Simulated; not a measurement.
# Cd/MgO/TaN: the effect of an inserted layer, part 2 of 8

Aim: how does a layer inserted at one face change the conductance of Cd/MgO/TaN? The lower electrode is Cd hcp(0001), the upper one TaN rock salt(111); the barrier is MgO rock salt(111) (O and O faces). In the first transport cell, after relaxation, the nearest pair of electrode and barrier is Cd–O at 2.04 Å, along the normal, at the lower face and N–O at 3.13 Å, at a slant, too long for a bond, at the upper one. A gap without bonds adds to the barrier. Added layers are forced onto the same net, whatever their own spacing. All share a net of side 3.03 Å, which strains the lower electrode by +0.0 %, the upper one by -3.0 % and the barrier by +0.8 %, against typed lattice constants near PBE's. The first steps treat the bulk electrodes alone.

PBE DFT, plane waves, PAW files (the session's first sound run).

So far: The starting structure; The strained electrode, 2 atoms, electrode Cd hcp(0001).

## Step 3: The strained electrode, 6 atoms, electrode TaN rock salt(111)

System of this step: TaN. Symmetry: R-3m, No. 166, trigonal system. The conventional cell has a = 3.030 Å, b = 3.030 Å, c = 7.819 Å, α = 90.00°, β = 90.00°, γ = 120.00°. Nearest to Ta lie 6 N at 2.18 Å. Nearest to N lie 6 Ta at 2.18 Å. Farther neighbours and most contacts between anions are not listed.

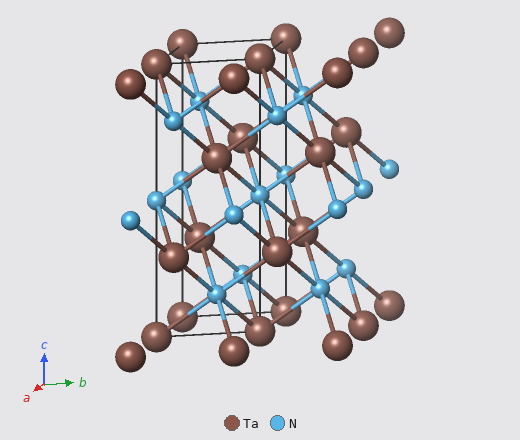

The cell of this step (tantalum brown, nitrogen blue). Bonds to atoms that aren't drawn are left out. 2×2×1 cells are drawn. Some periodic images of atoms are drawn too.

The electrode is held to the junction's net and relaxed along the normal; its spacing is used for the ideal lead layers.

Contents of input.yaml:

```yaml
crystal:
  lattice:
    - [3.03, 0.0, 0.0]
    - [-1.515, 2.6240569735, 0.0]
    - [0.0, 0.0, 7.8192620236]
  atoms:
    - { symbol: Ta, position: [0.0, 0.0, 0.0] }
    - { symbol: "N", position: [0.3333333333, 0.6666666667, 0.1666666667] }
    - { symbol: Ta, position: [0.6666666667, 0.3333333333, 0.3333333333] }
    - { symbol: "N", position: [0.0, 0.0, 0.5] }
    - { symbol: Ta, position: [0.3333333333, 0.6666666667, 0.6666666667] }
    - { symbol: "N", position: [0.6666666667, 0.3333333333, 0.8333333333] }
kpoints:
  mp_grid: { grid: [12, 12, 4] }
scf:
  occupations: { method: fermi_dirac, width: 0.1 }
  max_iter: 150
hamiltonian:
  xc: pbe
relax:
  f_tol: 0.01
  max_steps: 40
  cell: { fix: [a, b, angles] }
```

Launch:

```bash
$ dft run input.yaml --threads 4 --pin off --max-ram 10240MiB --backend cpu --events-out ev --progress --plain --runs-dir out
```

Numbers of over 12 decimals in the logs are rounded to 6 here.

What it wrote:

```text
[...]
Crystal: 6 atoms, lattice volume = 62.170 Å³
Basis set: ecut = 420 eV, 1215 PW (Γ), exchange–correlation on 48×48×108 points (8 copies of the dense FFT grid, shifted against one another)
Bands: 33, of which v1, the nominal top of the filled ones, is band 27 counted from 1 (26 counted from 0)
Symmetry: 36 space group operations
[...]
k-points: 69 of 576
[...]
SCF iter   1: F=—  HF=-30953.635866 eV  |F-HF|=—  |Δ(HF+E_count)|=         —  Δρ=2.23e-3  dr2=1.39e-3  ethr=1.77e-3  ⟨swp⟩=5.4  Hψ=20159  notcnv=0  defer=18
automatic band count: the SCF goes on with 39 bands, as 33 were too few: the levels above may hold too much charge
[...]
SCF iter   2: F=—  HF=-30953.635490 eV  |F-HF|=—  |Δ(HF+E_count)|=   3.76e-4  Δρ=1.23e-3  dr2=3.53e-4  ethr=2.57e-6  ⟨swp⟩=2.1  Hψ=5045  notcnv=0  defer=21
[...]
SCF iter   6: F=-30953.635848 eV  HF=-30953.635848 eV  |F-HF|=1.35e-10  |Δ(HF+E_count)|=   4.00e-9  Δρ=1.50e-6  dr2=5.73e-10  ethr=3.38e-11  ⟨swp⟩=1.9  Hψ=8239  notcnv=0
SCF 1 converged in 6 iterations: F = -30953.635848 eV  dr2 = 5.73e-10
[...]
relax step   1: F+E_penalty+E_count = -30953.63584804 eV  Δ(F+E_penalty+E_count) = +0.000e0 eV  max|allowed force component| = 1.946e-26 eV/Å  Δτ_max = 0.0000 Å  P = +14.273 GPa  Ω = 62.170 Å³  fix = [a, b, alpha, beta, gamma]  reactions: a +16.575, b +16.575 GPa  (6 SCF iters, dr2 threshold 1.00e-7 eV, accepted)
Crystal: 6 atoms, lattice volume = 63.743 Å³
Basis set: ecut = 420 eV, 1227 PW (Γ), exchange–correlation on 48×48×108 points (8 copies of the dense FFT grid, shifted against one another)
Bands: 39, of which v1, the nominal top of the filled ones, is band 27 counted from 1 (26 counted from 0)
[...]
SCF iter   6: F=-30953.672917 eV  HF=-30953.672917 eV  |F-HF|=7.17e-10  |Δ(HF+E_count)|=   1.76e-8  Δρ=1.65e-6  dr2=1.65e-9  ethr=1.08e-10  ⟨swp⟩=1.9  Hψ=8025  notcnv=0
SCF 2 converged in 6 iterations: F = -30953.672917 eV  dr2 = 1.65e-9
relax step   2: F+E_penalty+E_count = -30953.67291724 eV  Δ(F+E_penalty+E_count) = -3.707e-2 eV  max|allowed force component| = 1.189e-26 eV/Å  Δτ_max = 0.0000 Å  P = +5.093 GPa  Ω = 63.743 Å³  energy of the carried Pulay correction = -5.078e-3 eV  fix = [a, b, alpha, beta, gamma]  reactions: a +8.041, b +8.041 GPa  (6 SCF iters, dr2 threshold 6.00e-7 eV, accepted)
Crystal: 6 atoms, lattice volume = 63.622 Å³
[...]
SCF iter   6: F=-30953.673629 eV  HF=-30953.673629 eV  |F-HF|=7.28e-12  |Δ(HF+E_count)|=  8.00e-11  Δρ=1.26e-7  dr2=7.38e-12  ethr=1.20e-12  ⟨swp⟩=1.0  Hψ=6885  notcnv=0
SCF 3 converged in 6 iterations: F = -30953.673629 eV  dr2 = 7.38e-12
relax step   3: F+E_penalty+E_count = -30953.67362928 eV  Δ(F+E_penalty+E_count) = -7.120e-4 eV  max|allowed force component| = 6.889e-27 eV/Å  Δτ_max = 0.0000 Å  P = +5.753 GPa  Ω = 63.622 Å³  energy of the carried Pulay correction = -4.692e-3 eV  fix = [a, b, alpha, beta, gamma]  reactions: a +8.661, b +8.661 GPa  (6 SCF iters, dr2 threshold 6.00e-7 eV, accepted)
[...]
relax step   4: F+E_penalty+E_count = -30953.67366364 eV  Δ(F+E_penalty+E_count) = -3.436e-5 eV  max|allowed force component| = 1.902e-27 eV/Å  Δτ_max = 0.0000 Å  P = +5.809 GPa  Ω = 63.612 Å³  energy of the carried Pulay correction = -4.660e-3 eV  fix = [a, b, alpha, beta, gamma]  reactions: a +8.713, b +8.713 GPa  (6 SCF iters, dr2 threshold 9.70e-9 eV, accepted)
[...]
relax step   5: F+E_penalty+E_count = -30953.67934087 eV  Δ(F+E_penalty+E_count) = -5.677e-3 eV  max|allowed force component| = 2.608e-28 eV/Å  Δτ_max = 0.0000 Å  P = +5.939 GPa  Ω = 63.612 Å³  fix = [a, b, alpha, beta, gamma]  reactions: a +8.784, b +8.784 GPa  stress off target by 2.48e-1 GPa on what of the cell is left free  SCF on the basis re-selected at this cell (its energy is not comparable with the rows above)  (6 SCF iters)
[...]
relax step   6: F+E_penalty+E_count = -30953.67924505 eV  Δ(F+E_penalty+E_count) = +9.582e-5 eV  max|allowed force component| = 1.033e-26 eV/Å  Δτ_max = 0.0000 Å  P = +5.721 GPa  Ω = 63.652 Å³  energy of the carried Pulay correction = -1.274e-4 eV  fix = [a, b, alpha, beta, gamma]  reactions: a +8.579, b +8.579 GPa  (6 SCF iters, dr2 threshold 1.54e-7 eV, accepted)
[...]
SCF iter   1: F=—  HF=-30953.679441 eV  |F-HF|=—  |Δ(HF+E_count)|=         —  Δρ=5.37e-6  dr2=3.06e-9  ethr=4.53e-8  ⟨swp⟩=3.2  Hψ=17641  notcnv=0
eigensolver tolerance schedule: the retry pair's looser diagonalisation over-reported the residual by 8011.46 of it (diagonalisation noise at 0.13 of the residual, at the tolerance the schedule requests for it); recorded, not acted on — ethr = c·dr2/N_el stays at c = 1.0e-1
SCF iter   2: F=—  HF=-30953.679398 eV  |F-HF|=—  |Δ(HF+E_count)|=   4.31e-5  Δρ=2.57e-6  dr2=4.70e-10  ethr=5.66e-12  ⟨swp⟩=3.0  Hψ=5428  notcnv=0
[...]
SCF iter   7: F=-30953.679398 eV  HF=-30953.679398 eV  |F-HF|=7.28e-12  |Δ(HF+E_count)|=  2.18e-11  Δρ=4.25e-10  dr2=1.12e-16  ethr=1.00e-12  ⟨swp⟩=1.0  Hψ=5659  notcnv=0
SCF 7 converged in 7 iterations: F = -30953.679398 eV  dr2 = 1.12e-16
relax step   7: F+E_penalty+E_count = -30953.67939828 eV  Δ(F+E_penalty+E_count) = -1.532e-4 eV  max|allowed force component| = 4.562e-28 eV/Å  Δτ_max = 0.0000 Å  P = +5.723 GPa  Ω = 63.652 Å³  fix = [a, b, alpha, beta, gamma]  reactions: a +8.580, b +8.580 GPa  stress off target by 8.41e-3 GPa on what of the cell is left free  SCF on the basis re-selected at this cell (its energy is not comparable with the rows above)  (7 SCF iters)
[...]
SCF converged after 7 iterations
Free energy (F): -30953.679398 eV
[...]
Internal energy: -30953.589754 eV  (E = F + TS)
E sigma→0 (E₀):  -30953.634576 eV
Entropy (-TS):   -0.089644 eV (-14.941 meV/atom)
Fermi energy:    21.688758 eV
[...]
--- Stress (GPa, compression-positive) ---
        8.579614       0.000000       0.000000
        0.000000       8.579614      -0.000000
        0.000000      -0.000000       0.008409
  P = ⅓ Tr σ = 5.7225 GPa (57.225 kbar)
--- Relaxed structure (5 steps of the walk, 5 accepted, 2 SCFs on fresh bases) ---
[...]
cell:  # Å, volume = 63.6519 Å³
    - [3.030000, 0, 0]
    - [-1.515000, 2.624057, 0]
    - [0, 0, 8.005634]
  atoms:
    - { symbol: Ta, position: [0, 0, 0] }
    - { symbol: N, position: [0.333333, 0.666667, 0.166667] }
    - { symbol: Ta, position: [0.666667, 0.333333, 0.333333] }
    - { symbol: N, position: [0, 0, 0.5] }
    - { symbol: Ta, position: [0.333333, 0.666667, 0.666667] }
    - { symbol: N, position: [0.666667, 0.333333, 0.833333] }
```

The job ended after 14 s (4 threads of Arm Neoverse V1, shared host; peak memory 0.38 GiB).

The steps of the relaxation:

```
step  energy less that of the first step (eV)  largest force component (eV/Å)  pressure (GPa)  volume (Å³)
   1                                   0.0000                          0.0000           14.27        62.17
   2                                  -0.0371                          0.0000            5.09        63.74
   3                                  -0.0378                          0.0000            5.75        63.62
   4                                  -0.0378                          0.0000            5.81        63.61
  5*                                  -0.0435                          0.0000            5.94        63.61
   6                                  -0.0434                          0.0000            5.72        63.65
  7*                                  -0.0435                          0.0000            5.72        63.65
```

Relaxation steps marked * repeat the geometry before them on a plane-wave basis chosen anew for their cell, so energy and pressure can jump there.

The run keeps the 36 symmetry operations that it works with, so distortions that break them were not tested.

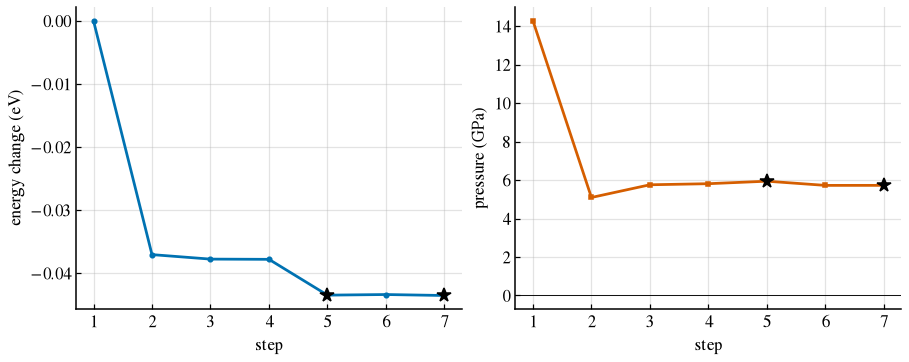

Energy and pressure along the relaxation. Stars mark steps on a basis chosen anew.

```csv
"conventional cell, symmetrised",before,after,change
a (Å),3.030,3.030,+0.0 %
b (Å),3.030,3.030,+0.0 %
c (Å),7.819,8.006,+2.4 %
volume (Å³/atom),10.36,10.61,+2.4 %
```

Final coordinates:

```xyz
6
Lattice="3.0300 0.0000 0.0000 -1.5150 2.6241 0.0000 0.0000 0.0000 8.0056" Properties=species:S:1:pos:R:3 pbc="T T T"
Ta    0.0000    0.0000    0.0000
N     0.0000    1.7494    1.3343
Ta    1.5150    0.8747    2.6685
N     0.0000    0.0000    4.0028
Ta    0.0000    1.7494    5.3371
N     1.5150    0.8747    6.6714
```

This step gave:

- free energy: -30953.6794 eV
- Fermi energy: 21.69 eV
- pressure: 5.723 GPa

The cell grew by 2.4 % in volume.

[end of part 2 of 8]

[Logs are printed without paths, hosts, clocks, repeated set-up lines and the standing remarks that a program may print on its own settings, such as how far it seeks lower states.]

[Hosts, paths, dates, database ids (printed as entryN), source tags and the programs' standing remarks are cut or masked in the printed files.]
